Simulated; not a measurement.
Frequency calculation, with input and output: WOF4

WOF4, computed with PBE/def2-SVP, RKS, core potentials def2-SVP.

The geometry was optimised with PBE/def2-SVP. Figures and captions count atoms from 1; the log counts them from 0 in places.

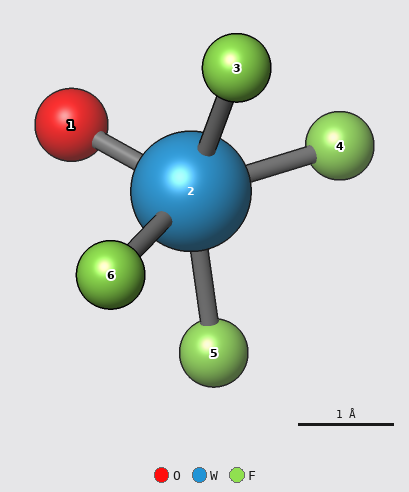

*The input geometry (ball-and-stick view, seen at a tilt; atoms are numbered from 1 in the order of the input). Sticks mark near contacts.*

Input file
```yaml
crystal:
  periodic: [false, false, false]
  atoms:
    - {symbol: O, position_ang: [-1.650555, -0.250238, -0.477491]}
    - {symbol: W, position_ang: [-0.038791, -0.005882, -0.011218]}
    - {symbol: F, position_ang: [-0.126122, 1.182989, 1.431799]}
    - {symbol: F, position_ang: [0.541264, 1.459767, -1.020552]}
    - {symbol: F, position_ang: [0.970882, -1.054920, -1.187407]}
    - {symbol: F, position_ang: [0.303312, -1.331726, 1.264890]}
basis:
  gaussian:
    orbitals: def2-SVP
hamiltonian:
  xc: pbe
phonons:
  temperatures: {t_min: 298.15, t_max: 298.15, t_step: 1}
```

Run on 1 thread of Intel Xeon @ 2.70GHz, 189 GiB of memory available, shared host.

Launch command:
```bash
dft run input.yaml --threads 1 --pin off --max-ram 3480MiB --events-out events.jsonl --progress --plain --runs-dir runs
```

Log
```
Functional definition: PBE
  name "PBE"
  parameter kappa = 0.804
  parameter beta = 0.06672455060314922
  exchange = pbe_x(kappa = kappa, mu = beta*pi^2/3)
  correlation = pbe_c(beta = beta)
1042 factors; their error is unknown
mean field evaluation 1: about -14710.4539 eV, gradient 9.6e1 eV
mean field evaluation 2: about -14440.2262 eV, gradient 3.1e2 eV
mean field evaluation 4: about -14724.1288 eV, gradient 3.9e1 eV
mean field evaluation 8: about -14726.8054 eV, gradient 2.3e-1 eV
mean field evaluation 16: about -14726.7457 eV, gradient 1.5e-3 eV
mean field -14726.74567396 eV, -541.1979213714 hartree, gradient 1.7e-5 eV, S^2 0.000000; 0 other end points of the search recorded, 0 dependent functions left out
the calculation of the forces begins
reference -14726.74574224 eV, -541.1979238806 hartree; 29, 29 occupied and 73, 73 virtual orbitals, 1042 factors
these checks for a lower state are left out or cut short: stability, starts, cluster_reference, orbital_swaps, neighbouring_geometries, increment
1042 factors; their error is unknown
mean field -14726.74560718 eV, -541.1979189170 hartree, gradient 2.2e-6 eV, S^2 0.000000; 0 other end points of the search recorded, 0 dependent functions left out
the calculation of the forces begins
reference -14726.74567545 eV, -541.1979214261 hartree; 29, 29 occupied and 73, 73 virtual orbitals, 1042 factors
these checks for a lower state are left out or cut short: stability, starts, cluster_reference, orbital_swaps, neighbouring_geometries, increment
1042 factors; their error is unknown
mean field evaluation 32: about -14726.7456 eV, gradient 2.4e-5 eV
mean field -14726.74560655 eV, -541.1979188939 hartree, gradient 2.2e-6 eV, S^2 0.000000; 0 other end points of the search recorded, 0 dependent functions left out
the calculation of the forces begins
reference -14726.74567483 eV, -541.1979214033 hartree; 29, 29 occupied and 73, 73 virtual orbitals, 1042 factors
these checks for a lower state are left out or cut short: stability, starts, cluster_reference, orbital_swaps, neighbouring_geometries, increment
1042 factors; their error is unknown
mean field -14726.74546365 eV, -541.1979136427 hartree, gradient 2.2e-6 eV, S^2 0.000000; 0 other end points of the search recorded, 0 dependent functions left out
the calculation of the forces begins
reference -14726.74553193 eV, -541.1979161519 hartree; 29, 29 occupied and 73, 73 virtual orbitals, 1042 factors
these checks for a lower state are left out or cut short: stability, starts, cluster_reference, orbital_swaps, neighbouring_geometries, increment
1042 factors; their error is unknown
mean field -14726.74546414 eV, -541.1979136604 hartree, gradient 2.1e-6 eV, S^2 0.000000; 0 other end points of the search recorded, 0 dependent functions left out
the calculation of the forces begins
reference -14726.74553242 eV, -541.1979161698 hartree; 29, 29 occupied and 73, 73 virtual orbitals, 1042 factors
these checks for a lower state are left out or cut short: stability, starts, cluster_reference, orbital_swaps, neighbouring_geometries, increment
1042 factors; their error is unknown
mean field -14726.74558086 eV, -541.1979179501 hartree, gradient 2.1e-6 eV, S^2 0.000000; 0 other end points of the search recorded, 0 dependent functions left out
the calculation of the forces begins
reference -14726.74564915 eV, -541.1979204595 hartree; 29, 29 occupied and 73, 73 virtual orbitals, 1042 factors
these checks for a lower state are left out or cut short: stability, starts, cluster_reference, orbital_swaps, neighbouring_geometries, increment
1042 factors; their error is unknown
mean field evaluation 64: about -14726.7456 eV, gradient 2.2e-6 eV
mean field -14726.74557996 eV, -541.1979179167 hartree, gradient 2.2e-6 eV, S^2 0.000000; 0 other end points of the search recorded, 0 dependent functions left out
the calculation of the forces begins
reference -14726.74564823 eV, -541.1979204258 hartree; 29, 29 occupied and 73, 73 virtual orbitals, 1042 factors
these checks for a lower state are left out or cut short: stability, starts, cluster_reference, orbital_swaps, neighbouring_geometries, increment
1042 factors; their error is unknown
mean field -14726.74566594 eV, -541.1979210764 hartree, gradient 2.1e-6 eV, S^2 0.000000; 0 other end points of the search recorded, 0 dependent functions left out
the calculation of the forces begins
reference -14726.74573422 eV, -541.1979235857 hartree; 29, 29 occupied and 73, 73 virtual orbitals, 1042 factors
these checks for a lower state are left out or cut short: stability, starts, cluster_reference, orbital_swaps, neighbouring_geometries, increment
1042 factors; their error is unknown
mean field -14726.74566630 eV, -541.1979210896 hartree, gradient 2.2e-6 eV, S^2 0.000000; 0 other end points of the search recorded, 0 dependent functions left out
the calculation of the forces begins
reference -14726.74573458 eV, -541.1979235989 hartree; 29, 29 occupied and 73, 73 virtual orbitals, 1042 factors
these checks for a lower state are left out or cut short: stability, starts, cluster_reference, orbital_swaps, neighbouring_geometries, increment
1042 factors; their error is unknown
mean field -14726.74558979 eV, -541.1979182780 hartree, gradient 2.2e-6 eV, S^2 0.000000; 0 other end points of the search recorded, 0 dependent functions left out
the calculation of the forces begins
reference -14726.74565807 eV, -541.1979207875 hartree; 29, 29 occupied and 73, 73 virtual orbitals, 1042 factors
these checks for a lower state are left out or cut short: stability, starts, cluster_reference, orbital_swaps, neighbouring_geometries, increment
1042 factors; their error is unknown
mean field -14726.74558898 eV, -541.1979182483 hartree, gradient 2.2e-6 eV, S^2 0.000000; 0 other end points of the search recorded, 0 dependent functions left out
the calculation of the forces begins
reference -14726.74565725 eV, -541.1979207574 hartree; 29, 29 occupied and 73, 73 virtual orbitals, 1042 factors
these checks for a lower state are left out or cut short: stability, starts, cluster_reference, orbital_swaps, neighbouring_geometries, increment
1042 factors; their error is unknown
mean field evaluation 96: about -14726.8055 eV, gradient 4.8e-1 eV
mean field -14726.74566161 eV, -541.1979209175 hartree, gradient 2.2e-6 eV, S^2 0.000000; 0 other end points of the search recorded, 0 dependent functions left out
the calculation of the forces begins
reference -14726.74572990 eV, -541.1979234269 hartree; 29, 29 occupied and 73, 73 virtual orbitals, 1042 factors
these checks for a lower state are left out or cut short: stability, starts, cluster_reference, orbital_swaps, neighbouring_geometries, increment
1042 factors; their error is unknown
mean field -14726.74566165 eV, -541.1979209188 hartree, gradient 2.1e-6 eV, S^2 0.000000; 0 other end points of the search recorded, 0 dependent functions left out
the calculation of the forces begins
reference -14726.74572993 eV, -541.1979234280 hartree; 29, 29 occupied and 73, 73 virtual orbitals, 1042 factors
Total energy: -14726.74574224 eV, -541.1979238806 hartree
Atom 0 at    -1.650555    -0.250238    -0.477491 Å, force     0.000252     0.000038     0.000073 eV/Å
Atom 1 at    -0.038791    -0.005882    -0.011218 Å, force    -0.000070    -0.000011    -0.000020 eV/Å
Atom 2 at    -0.126122     1.182989     1.431799 Å, force    -0.000086     0.000014     0.000009 eV/Å
Atom 3 at     0.541264     1.459767    -1.020552 Å, force    -0.000016     0.000014    -0.000018 eV/Å
Atom 4 at     0.970882    -1.054920    -1.187407 Å, force    -0.000061    -0.000037    -0.000051 eV/Å
Atom 5 at     0.303312    -1.331726     1.264890 Å, force    -0.000018    -0.000019     0.000009 eV/Å
Dipole moment:     0.088899     0.013478     0.025718 e Å
Vibrations: 94.57 227.94 227.96 231.05 282.47 282.49 324.19 645.87 695.74 695.75 709.84 1036.61 cm⁻¹, zero-point energy 0.338134 eV
```

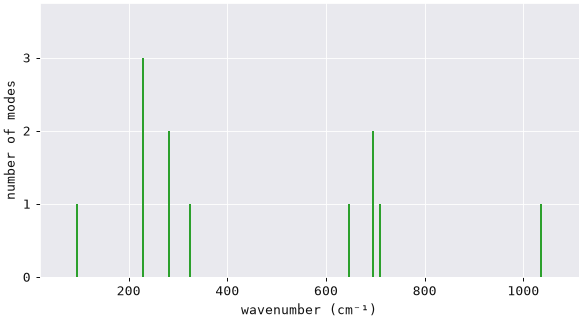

*Harmonic vibrational wavenumbers from the force constants; neighbouring modes closer than 4 cm⁻¹ are counted in one stick.*

12 modes from 95 to 1037 cm⁻¹, none imaginary.

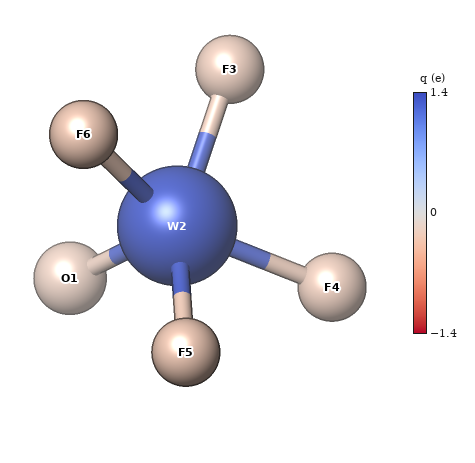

*Mulliken charges, as the colour of each atom (ball-and-stick view, seen at a tilt; atoms are numbered from 1 in the order of the input).*

By element: O −0.23, W +1.29 and F −0.26 e.

Key numbers

```csv
quantity,value
outcome,converged
total energy,−541.197924 hartree
basis functions,102
largest force,0.000 eV/Å
zero-point energy,0.012426 hartree
dipole moment,0.45 D
"wavenumbers, lowest and highest",95 and 1037 cm⁻¹
wall time,31 s
peak memory,0.15 GiB
```
